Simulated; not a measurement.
C$_{3}$H$_{3}$F$_{3}$O

Input

```
crystal:
  periodic: [false, false, false]
  atoms:
    - {symbol: F, position_ang: [-1.860125, 0.025176, 1.083540]}
    - {symbol: C, position_ang: [-1.108790, 0.560118, 0.067631]}
    - {symbol: C, position_ang: [-0.030786, -0.400679, -0.324789]}
    - {symbol: F, position_ang: [-0.516645, -1.575434, -0.766498]}
    - {symbol: O, position_ang: [1.009692, 0.121731, -1.102504]}
    - {symbol: C, position_ang: [1.332414, -0.359548, 0.168976]}
    - {symbol: F, position_ang: [1.706193, 0.577547, 1.054908]}
    - {symbol: H, position_ang: [-0.658059, 1.495357, 0.403063]}
    - {symbol: H, position_ang: [-1.758080, 0.743980, -0.793681]}
    - {symbol: H, position_ang: [1.967385, -1.239448, 0.212456]}
basis:
  gaussian: {orbitals: def2-TZVPP}
hamiltonian: {xc: pbe0, dispersion: d4}
output: {orbitals: {seedname: orbitals}}
```

Launched as:

```sh
dft run in.yaml --threads 4 --pin off --events-out ev --progress --plain --max-ram 10444MiB
```

Geometry: PBE0-D4/def2-TZVP.

Level of theory: RKS PBE0-D4/def2-TZVPP.

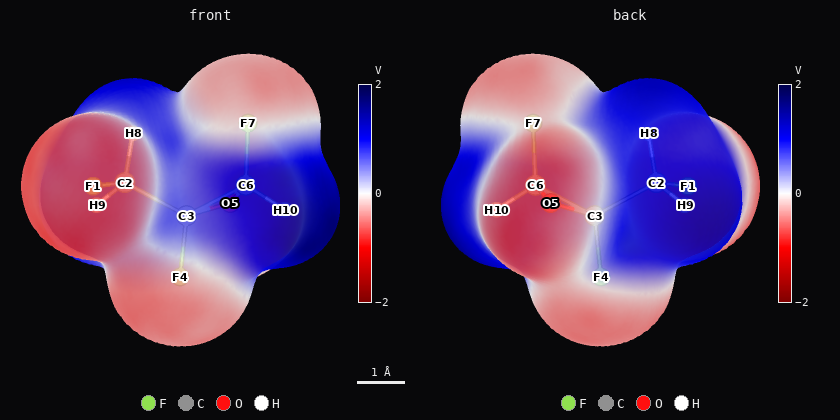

Figure 1. The electrostatic potential painted on the density surface at 0.002 e/bohr³, seen from the front and from behind; red is negative and blue positive.

Question: Where is the surface potential most negative and most positive?

Answer: The most negative region (about −0.8 V, or −18 kcal/mol for a unit charge) lies over F1 and O5, the most positive (about +1.7 V, or +39 kcal/mol for a unit charge) over H10.

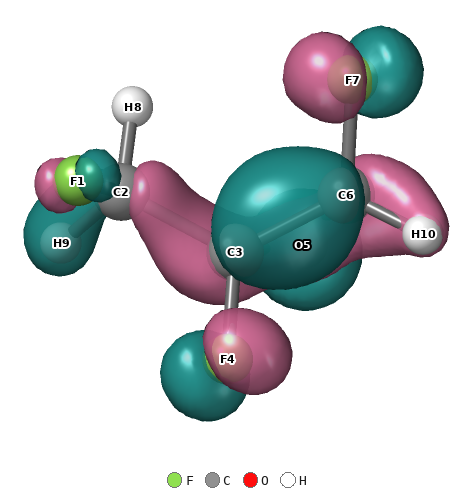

Figure 2. The HOMO at ±0.15 Å⁻³ᐟ² (teal and pink are the two phases), seen across its widest extent.

Question: Where does this orbital lie, and at what energy?

Answer: By Hirshfeld shares it lies mainly on C6 (about 20 %), C3 (about 20 %), O5 (about 20 %), F7 (about 15 %) and F4 (about 15 %). Its energy is −9.26 eV.

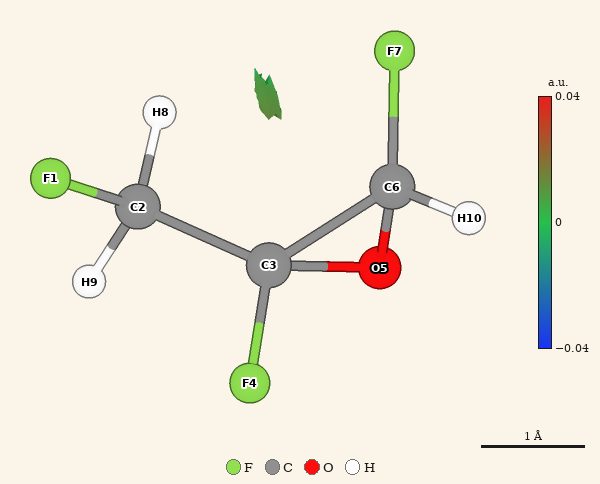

Figure 3. Non-covalent interaction (NCI) plot: the surface where the reduced density gradient is 0.6, for densities under 0.05 a.u., coloured by sign(λ₂)ρ; seen at a tilt.

Question: What holds or crowds the atoms apart from the covalent bonds?

Answer: Near H8, F7 and C2: mostly steric crowding (olive to red).

Run time: the PBE0-D4/def2-TZVPP single point behind this (10 atoms in its input) took 8.1 s (wall time) on 4 threads of Intel Xeon at 2.5 GHz. The host was shared, so the time is rough. The program was a development build.
